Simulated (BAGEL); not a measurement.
# doublet CH8AlN+: levels of theory compared

We compute a comparison of 3 runs (UHF/STO-3G, ROHF/6-31G*, ROHF/cc-pVDZ) of doublet CH8AlN+. 

Program for the calculation: BAGEL 1.2.2.

## (1) The structure to begin with

CH8AlN+: 11 atoms, total charge +1, spin state doublet. As SMILES of the parent species, `[H][Al]([H])([H])<-[NH2]C`. Geometry: a GFN2-xTB relaxation, a rough one for these elements and not checked as a minimum. That shape belongs to the parent species and isn't relaxed for this state.

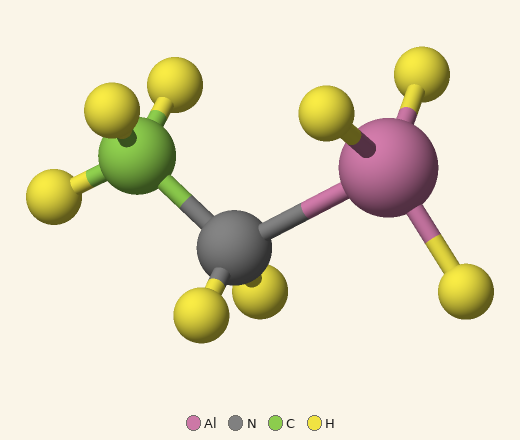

The structure, seen from a chosen angle (aluminium pink, nitrogen grey, carbon green, hydrogen yellow).

## (2) A single-point energy at UHF/STO-3G (density fitting with qzvpp-jkfit) (run 1)

hf.json reads:

```json
{ "bagel": [

{
  "title": "molecule",
  "basis": "sto-3g",
  "df_basis": "qzvpp-jkfit",
  "angstrom": true,
  "geometry": [
    { "atom": "Al", "xyz": [   -0.228910,   -0.372980,   -1.548970 ] },
    { "atom": "N", "xyz": [   -0.260040,   -0.444740,    0.494120 ] },
    { "atom": "C", "xyz": [    0.423760,    0.704220,    1.085500 ] },
    { "atom": "H", "xyz": [    0.174980,   -1.312080,    0.805550 ] },
    { "atom": "H", "xyz": [   -1.229600,   -0.476370,    0.806520 ] },
    { "atom": "H", "xyz": [    0.415960,    0.684390,    2.178010 ] },
    { "atom": "H", "xyz": [    1.452320,    0.716430,    0.729140 ] },
    { "atom": "H", "xyz": [   -0.060530,    1.613900,    0.734530 ] },
    { "atom": "H", "xyz": [    1.327020,   -0.388720,   -1.766180 ] },
    { "atom": "H", "xyz": [   -0.989030,    0.987290,   -1.747500 ] },
    { "atom": "H", "xyz": [   -1.025930,   -1.711340,   -1.770740 ] }
  ]
},
{
  "title": "uhf",
  "charge": 1,
  "nopen": 1
},
{
  "title": "print",
  "file": "orbitals.molden",
  "orbitals": true
}

]}
```

Launch:

```sh
$ BAGEL_NUM_THREADS=1 BAGEL hf.json > hf.out
```

Output:

```text
* using 1 threads per process

  ===============================================================
  ===============================================================

  *** Geometry ***

  { "atom" : "Al", "xyz" : [     -0.432577,     -0.704830,     -2.927129 ] },
  { "atom" : "N", "xyz" : [     -0.491404,     -0.840437,      0.933751 ] },
  { "atom" : "C", "xyz" : [      0.800790,      1.330783,      2.051298 ] },
  { "atom" : "H", "xyz" : [      0.330664,     -2.479472,      1.522269 ] },
  { "atom" : "H", "xyz" : [     -2.323607,     -0.900209,      1.524102 ] },
  { "atom" : "H", "xyz" : [      0.786050,      1.293310,      4.115842 ] },
  { "atom" : "H", "xyz" : [      2.744487,      1.353856,      1.377875 ] },
  { "atom" : "H", "xyz" : [     -0.114385,      3.049829,      1.388061 ] },
  { "atom" : "H", "xyz" : [      2.507704,     -0.734574,     -3.337596 ] },
  { "atom" : "H", "xyz" : [     -1.868996,      1.865708,     -3.302296 ] },
  { "atom" : "H", "xyz" : [     -1.938727,     -3.233964,     -3.346214 ] },

  Number of auxiliary basis functions:      424

  Since a DF basis is specified, we compute 2- and 3-index integrals:
    o Being stored without compression. Storage requirement is 0.002 GB

  Number of basis functions:       27
  Number of electrons      :       34

    * METHOD: MOLECULE                             0.12

  *** Open-shell HF ***

  === Nuclear Repulsion ===
   114.2742620534

      * DIIS with orbital gradients will be used.

  === UHF iteration (sto-3g) ===
      0       -334.45150122          0.02837473           0.02
      1       -334.53278075          0.01141588           0.02
      2       -334.54836810          0.00471245           0.02
      3       -334.55249946          0.00258796           0.02
      4       -334.55438044          0.00065068           0.02
      5       -334.55451355          0.00031369           0.02
[... 22 lines of this table left out ...]
     28       -334.55463149          0.00000001           0.02
     29       -334.55463149          0.00000001           0.02
    * SCF iteration converged.

    * S^2 (UHF) is 0.7702

    * Permanent dipole moment:
           (    0.781252,     1.333876,     0.306090) a.u.

    * METHOD: UHF                                  0.79

    * METHOD: PRINT                                0.00

  ===============================================================
```

Run time: 1.1 s. Hardware: 1 thread of Arm Neoverse V2, shared host; peak memory 0.081 GiB.

## (3) A single-point energy at ROHF/6-31G(d) (density fitting with qzvpp-jkfit, spherical functions) (run 2)

input.json reads:

```json
{ "bagel": [

{
  "title": "molecule",
  "basis": "6-31gs.json",
  "df_basis": "qzvpp-jkfit",
  "angstrom": true,
  "geometry": [
    { "atom": "Al", "xyz": [      -0.228910,      -0.372980,      -1.548970 ] },
    { "atom": "N", "xyz": [      -0.260040,      -0.444740,       0.494120 ] },
    { "atom": "C", "xyz": [       0.423760,       0.704220,       1.085500 ] },
    { "atom": "H", "xyz": [       0.174980,      -1.312080,       0.805550 ] },
    { "atom": "H", "xyz": [      -1.229600,      -0.476370,       0.806520 ] },
    { "atom": "H", "xyz": [       0.415960,       0.684390,       2.178010 ] },
    { "atom": "H", "xyz": [       1.452320,       0.716430,       0.729140 ] },
    { "atom": "H", "xyz": [      -0.060530,       1.613900,       0.734530 ] },
    { "atom": "H", "xyz": [       1.327020,      -0.388720,      -1.766180 ] },
    { "atom": "H", "xyz": [      -0.989030,       0.987290,      -1.747500 ] },
    { "atom": "H", "xyz": [      -1.025930,      -1.711340,      -1.770740 ] }
  ]
},

{
  "title": "rohf",
  "charge": 1,
  "nopen": 1
},

{
  "title": "print",
  "file": "orbitals.molden",
  "orbitals": true
}

]}
```

The basis set 6-31G* is read from a file made from the Basis Set Exchange's data (not shown).

Launch:

```sh
$ BAGEL_NUM_THREADS=1 BAGEL input.json > input.out
```

Output:

```text
* using 1 threads per process

  ===============================================================
  ===============================================================

  *** Geometry ***

  { "atom" : "Al", "xyz" : [     -0.432577,     -0.704830,     -2.927129 ] },
  { "atom" : "N", "xyz" : [     -0.491404,     -0.840437,      0.933751 ] },
  { "atom" : "C", "xyz" : [      0.800790,      1.330783,      2.051298 ] },
  { "atom" : "H", "xyz" : [      0.330664,     -2.479472,      1.522269 ] },
  { "atom" : "H", "xyz" : [     -2.323607,     -0.900209,      1.524102 ] },
  { "atom" : "H", "xyz" : [      0.786050,      1.293310,      4.115842 ] },
  { "atom" : "H", "xyz" : [      2.744487,      1.353856,      1.377875 ] },
  { "atom" : "H", "xyz" : [     -0.114385,      3.049829,      1.388061 ] },
  { "atom" : "H", "xyz" : [      2.507704,     -0.734574,     -3.337596 ] },
  { "atom" : "H", "xyz" : [     -1.868996,      1.865708,     -3.302296 ] },
  { "atom" : "H", "xyz" : [     -1.938727,     -3.233964,     -3.346214 ] },

  Number of auxiliary basis functions:      424

  Since a DF basis is specified, we compute 2- and 3-index integrals:
    o Being stored without compression. Storage requirement is 0.013 GB

  Number of basis functions:       62
  Number of electrons      :       34

    * METHOD: MOLECULE                             0.15

  *** Open-shell HF ***

  === Nuclear Repulsion ===
   114.2742620534

      * DIIS with orbital gradients will be used.

  === ROHF iteration (6-31gs.json) ===
      0       -338.39302399          0.03723338           0.06
      1       -338.49363733          0.01782677           0.06
      2       -338.51274231          0.01028637           0.06
      3       -338.52094639          0.00283091           0.06
      4       -338.52349845          0.00169264           0.06
      5       -338.52486913          0.00056504           0.06
      6       -338.52544401          0.00016835           0.06
      7       -338.52563326          0.00006509           0.06
      8       -338.52559505          0.00002876           0.06
      9       -338.52558880          0.00001070           0.06
     10       -338.52559339          0.00000535           0.06
     11       -338.52559566          0.00000314           0.06
     12       -338.52559612          0.00000148           0.06
     13       -338.52559508          0.00000063           0.06
     14       -338.52559514          0.00000024           0.06
     15       -338.52559534          0.00000013           0.06
     16       -338.52559533          0.00000005           0.06
     17       -338.52559529          0.00000003           0.06
     18       -338.52559529          0.00000000           0.06
    * SCF iteration converged.

    * S^2 (ROHF) is 0.7500

    * Permanent dipole moment:
           (    0.869945,     1.462688,     0.039138) a.u.

    * METHOD: ROHF                                 1.29

    * METHOD: PRINT                                0.01

  ===============================================================
```

Run time: 1.6 s. Hardware: 1 thread of Arm Neoverse V2, shared host; peak memory 0.083 GiB.

## (4) The energy at ROHF/cc-pVDZ (density fitting with qzvpp-jkfit) (run 3)

Changes to hf.json since step 2:

```diff
@@ -4,5 +4,5 @@
   "title": "molecule",
-  "basis": "sto-3g",
+  "basis": "cc-pvdz.json",
   "df_basis": "qzvpp-jkfit",
-  "angstrom": true,
+  "angstrom": "true",
   "geometry": [
@@ -22,3 +22,3 @@
 {
-  "title": "uhf",
+  "title": "rohf",
   "charge": 1,
@@ -29,3 +29,3 @@
   "file": "orbitals.molden",
-  "orbitals": true
+  "orbitals": "true"
 }
```

The basis set cc-pVDZ is read from a file made from the Basis Set Exchange's data (not shown).

Launch:

```sh
$ BAGEL_NUM_THREADS=1 BAGEL hf.json > hf.out
```

Output:

```text
* using 1 threads per process

  ===============================================================
  ===============================================================

  *** Geometry ***

  { "atom" : "Al", "xyz" : [     -0.432577,     -0.704830,     -2.927129 ] },
  { "atom" : "N", "xyz" : [     -0.491404,     -0.840437,      0.933751 ] },
  { "atom" : "C", "xyz" : [      0.800790,      1.330783,      2.051298 ] },
  { "atom" : "H", "xyz" : [      0.330664,     -2.479472,      1.522269 ] },
  { "atom" : "H", "xyz" : [     -2.323607,     -0.900209,      1.524102 ] },
  { "atom" : "H", "xyz" : [      0.786050,      1.293310,      4.115842 ] },
  { "atom" : "H", "xyz" : [      2.744487,      1.353856,      1.377875 ] },
  { "atom" : "H", "xyz" : [     -0.114385,      3.049829,      1.388061 ] },
  { "atom" : "H", "xyz" : [      2.507704,     -0.734574,     -3.337596 ] },
  { "atom" : "H", "xyz" : [     -1.868996,      1.865708,     -3.302296 ] },
  { "atom" : "H", "xyz" : [     -1.938727,     -3.233964,     -3.346214 ] },

  Number of auxiliary basis functions:      424

  Since a DF basis is specified, we compute 2- and 3-index integrals:
    o Being stored without compression. Storage requirement is 0.025 GB

  Number of basis functions:       86
  Number of electrons      :       34

    * METHOD: MOLECULE                             0.18

  *** Open-shell HF ***

  === Nuclear Repulsion ===
   114.2742620534

      * DIIS with orbital gradients will be used.

  === ROHF iteration (cc-pvdz.json) ===
      0       -338.38467845          0.02647545           0.09
      1       -338.51317985          0.01529817           0.09
      2       -338.53755395          0.00805860           0.09
      3       -338.54783125          0.00231201           0.10
      4       -338.55075599          0.00140332           0.10
      5       -338.55240920          0.00069632           0.10
      6       -338.55294207          0.00016448           0.09
      7       -338.55333927          0.00007890           0.10
      8       -338.55332188          0.00004394           0.10
      9       -338.55329100          0.00001690           0.09
     10       -338.55330303          0.00000931           0.09
     11       -338.55330977          0.00000345           0.09
     12       -338.55330721          0.00000191           0.10
     13       -338.55330554          0.00000082           0.10
     14       -338.55330566          0.00000034           0.10
     15       -338.55330618          0.00000019           0.10
     16       -338.55330614          0.00000009           0.10
     17       -338.55330602          0.00000001           0.09
     18       -338.55330607          0.00000001           0.09
     19       -338.55330607          0.00000000           0.10
    * SCF iteration converged.

    * S^2 (ROHF) is 0.7500

    * Permanent dipole moment:
           (    0.868123,     1.459744,     0.045531) a.u.

    * METHOD: ROHF                                 2.04

    * METHOD: PRINT                                0.01

  ===============================================================
```

It took 2.4 s on 1 thread of Arm Neoverse V2, shared host; peak memory 0.1 GiB.

## (5) All runs side by side

| run | level | energy (Eh) | ⟨S²⟩ | wall time |
| --- | --- | --- | --- | --- |
| 1 | UHF/STO-3G (density fitting with qzvpp-jkfit) | -334.554631 | 0.770 | 1.1 s |
| 2 | ROHF/6-31G* (density fitting with qzvpp-jkfit, spherical functions) | -338.525595 | 0.750 | 1.6 s |
| 3 | ROHF/cc-pVDZ (density fitting with qzvpp-jkfit) | -338.553306 | 0.750 | 2.4 s |

## (6) Results

| quantity | value |
| --- | --- |
| run 3: total energy | -338.55331 Eh |
| run 3: ⟨S²⟩ | 0.750 |

**Reading.** In run 1 the basis is minimal, so the values are rough. All runs together took 5.1 s, the longest 2.4 s.
